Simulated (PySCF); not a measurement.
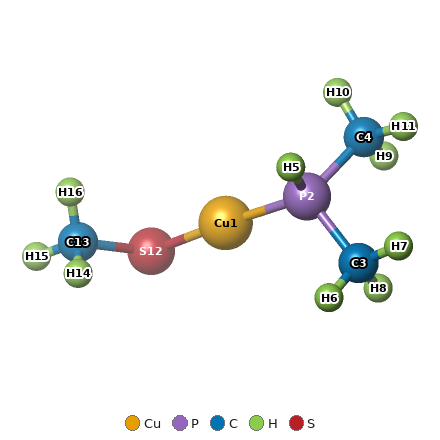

C₃H₁₀CuPS (Cu(PMe2H)(SMe)), SMILES C[S][Cu]<-[PH](C)C, singlet. Vertical core-electron binding energies by ΔSCF (SCAN, pcX-2 on the ionised atom (unc-x2c-TZVPall on a metal), pcseg-1 elsewhere, spin-free X2C; PySCF 2.14.0, at a PBE0-D3(BJ)/def2-SVP geometry (no frequency check)), gas phase, against the vacuum level. One atom of each kind was ionised; within a panel, areas follow the number of like atoms and 2j + 1 (2p levels are split by first-order spin-orbit coupling, an approximation), Gaussians of 1.0 eV full width. Only the regions named are shown. Lines closer than the width merge in the curve.

Question: Predict the P 2p photoelectron lines.

Answer:
```tsv
level	atoms	binding energy (eV)
P 2p1/2	P2	138.2
P 2p3/2	P2	137.3
```

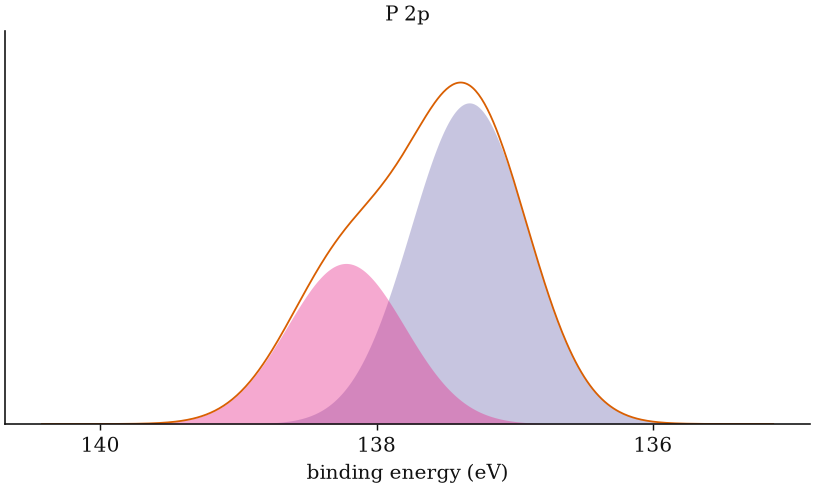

Note: metal 2p levels are good to about 1 eV; one conformer of a flexible molecule.

The PySCF run behind this (16 atoms in its input) took 2.7 min on one thread of Intel Xeon Platinum 8259CL, with a peak memory of 0.82 GiB. The host was shared with other jobs.
